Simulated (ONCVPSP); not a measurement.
**Pseudopotential generation, with input and output: Fr**

System: francium (Fr, Z = 87), core [Rn], reference valence 7s1, valence charge 1.
Method: ONCV potential, PBE, fully relativistic, made with ONCVPSP 4.0.1.

## Input file
```
# ATOM AND REFERENCE CONFIGURATION
# atsym  z   nc   nv     iexc    psfile
  Fr 87.00   15    1        4      upf
#
#   n    l    f
    1    0    2.00
    2    0    2.00
    2    1    6.00
    3    0    2.00
    3    1    6.00
    3    2   10.00
    4    0    2.00
    4    1    6.00
    4    2   10.00
    4    3   14.00
    5    0    2.00
    5    1    6.00
    5    2   10.00
    6    0    2.00
    6    1    6.00
    7    0    1.00
#
# PSEUDOPOTENTIAL AND OPTIMIZATION
# lmax
    2
#
#   l,   rc,      ep,       ncon, nbas, qcut
    0    4.00    0.00    4    8    2.00
    1    4.10    0.21    4    8    2.00
    2    3.45    0.26    4    7    2.80
#
# LOCAL POTENTIAL
# lloc, lpopt,  rc(5),   dvloc0
    4    5    2.75    1.00
#
# VANDERBILT-KLEINMAN-BYLANDER PROJECTORs
# l, nproj, debl
    0    2    3.60
    1    2    3.20
    2    1    2.80
#
# MODEL CORE CHARGE
# icmod, fcfact, rcfact
    3    3.00    1.75
#
# LOG DERIVATIVE ANALYSIS
# epsh1, epsh2, depsh
   -2.00    5.00    0.02
#
# OUTPUT GRID
# rlmax, drl
    6.00    0.01
#
# TEST CONFIGURATIONS
# ncnf
    2
# nvcnf
#   n    l    f
    1
    7    0    0.50
#
    2
    7    0    0.00
    7    1    1.00
#
```

Launched with:
```bash
oncvpspr.x < Fr.dat > Fr.out
```

## The program's output (extracts)
```
ONCVPSP  (Optimized Norm-Conservinng Vanderbilt PSeudopotential)
relativistic version 4.0.1

#   n    l    f        energy (Ha)
    1    0    2.00    -3.7194515D+03
    2    0    2.00    -6.7970879D+02
    2    1    6.00    -5.4709670D+02    -6.5404603D+02
    3    0    2.00    -1.6762215D+02
    3    1    6.00    -1.3174705D+02    -1.5601612D+02
    3    2   10.00    -1.0800627D+02    -1.1306085D+02
    4    0    2.00    -4.0543028D+01
    4    1    6.00    -2.9275185D+01    -3.5414368D+01
    4    2   10.00    -1.9877481D+01    -2.1019099D+01
    4    3   14.00    -8.8057516D+00    -9.0857049D+00
    5    0    2.00    -8.1121519D+00
    5    1    6.00    -4.9173995D+00    -6.2320089D+00
    5    2   10.00    -2.0299184D+00    -2.2122600D+00
    6    0    2.00    -1.0383121D+00
    6    1    6.00    -4.0436069D-01    -5.7154976D-01
    7    0    1.00    -7.9815107D-02

Reference configufation results
  iterations    26
  all-electron total energy (Ha)   -2.43287530D+04

Begin loop to  construct optimized pseudo wave functions
and semi-local pseudopoentials for all angular momenta

   Wellstate for l =  0  n = 12 kap= -1
     eigenvalue =   3.5202
     asymptotic potential =   4.0202
     half-point radius =  7.1281

Calculating optimized projector #   1

 for l=   0

    Fraction of norm inside rc  0.225248
    Optimizing pswf for qcut=   2.00 a_B^-1,  ecut=   2.00 Ha
    Residual kinetic energy error=  1.39D-05 Ha
 ERROR pspot:  first pseudo wave function has node,          program will stop
 ERROR pspot: try changing psp parameters for this l
```

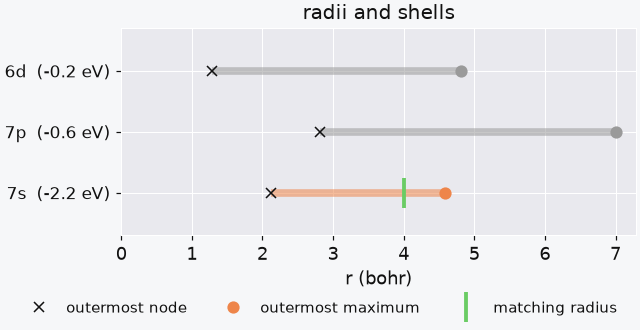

*Outer shells of the all-electron reference atom: each bar runs from the outermost node (or the nucleus) to the outermost maximum of u(r); the tick is the radius chosen for the pseudo-wave. Shells without a tick have no pseudo-wave of their own. Levels, nodes and maxima are from ld1.x, scalar-relativistic.*

- Radii against the shells: 7s: 4.00 bohr, between node and maximum.

## Outcome

| quantity | value |
| --- | --- |
| outcome | ended with an error |
| hardware | 1 CPU thread, shared host |
| wall time | 1.1 s |

## Diagnosis

The generator stopped with the message “ERROR pspot: first pseudo wave function has node, program will stop”. In words: the optimised pseudo-wave of the first projector has a node, so the radial equation cannot be inverted for a potential. It was at work on the s channel when it stopped.
